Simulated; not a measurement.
**Single-point calculation, with input and output: TiH₄O₄**

The run: single-point calculation of TiH₄O₄, SMILES [OH][Ti]([OH])([OH])[OH]. Method and program: RKS CAM-B3LYP-d3bjatm/cc-pVDZ.

The geometry comes from this level: PBE0-D4/def2-TZVP.

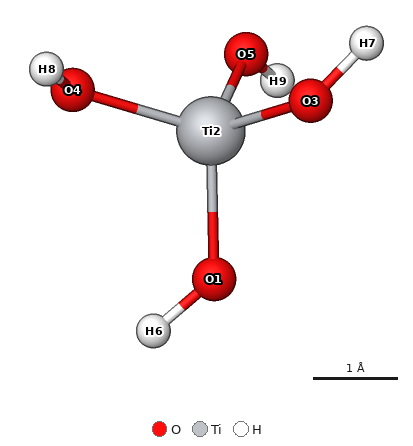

**Figure 1.** The input geometry (ball-and-stick view, seen at a tilt; atoms are numbered from 1 in the order of the input). Sticks mark near contacts.

## Input
```yaml
crystal:
  periodic: [true, true, true]
  atoms:
    - {symbol: O, position_ang: [-0.105913, 1.281958, -1.256616]}
    - {symbol: Ti, position_ang: [0.009770, -0.005117, -0.001978]}
    - {symbol: O, position_ang: [1.655288, -0.733347, -0.079642]}
    - {symbol: O, position_ang: [-1.236863, -1.269943, -0.302221]}
    - {symbol: O, position_ang: [-0.273273, 0.700863, 1.630682]}
    - {symbol: H, position_ang: [-0.795464, 1.443245, -1.901695]}
    - {symbol: H, position_ang: [2.271812, -0.921403, 0.628990]}
    - {symbol: H, position_ang: [-1.131400, -2.162330, -0.634095]}
    - {symbol: H, position_ang: [-0.305358, 1.619776, 1.899375]}
basis:
  gaussian: {orbitals: cc-pVDZ}
hamiltonian: {xc: {name: CAM-B3LYP}, dispersion: d3bjatm}
scf: {lower_state_search: full}
```

Hardware: 4 threads of Arm Neoverse V2, 23 GiB of memory available, shared host.

Launch command:
```bash
dft run in.yaml --threads 4 --pin off --events-out ev --progress --plain --max-ram 10444MiB
```

## What the program printed
```
Error: YAML parse error: error: line 2 column 3: crystal: missing field `lattice` (a structure is typed as `lattice` and `atoms`, a molecule's as `atoms` in Å alone, or read from a run's directory, `checkpoint`)
 --> <input>:2:3
  |
1 | crystal:
2 |   periodic: [true, true, true]
  |   ^ crystal: missing field `lattice` (a structure is typed as `lattice` and `atoms`, a molecule's as `atoms` in Å alone, or read from a run's directory, `checkpoint`)
3 |   atoms:
4 |     - {symbol: O, position_ang: [-0.105913, 1.281958, -1.256616]}
  |
```

## What the run reported

```tsv
quantity	value
outcome	refused by the program
```

## What went wrong

This input holds a deliberate fault: periodic. The program refused the input: “YAML parse error: error: line 2 column 3: crystal: missing field `lattice` (a structure is typed as `lattice` and `atoms`, a molecule's as `atoms` in Å alone, or read from a run's directory, `checkpoint`) --> <input>:2:3 | 1 | crystal: 2 | periodic: [true, true, true] | ^ crystal: missing field `lattice` (a structure …”

The run behind this (9 atoms in its input) lasted 0.05 s of wall time on 4 threads of Arm Neoverse V2. The machine was shared, and the program was a development build.
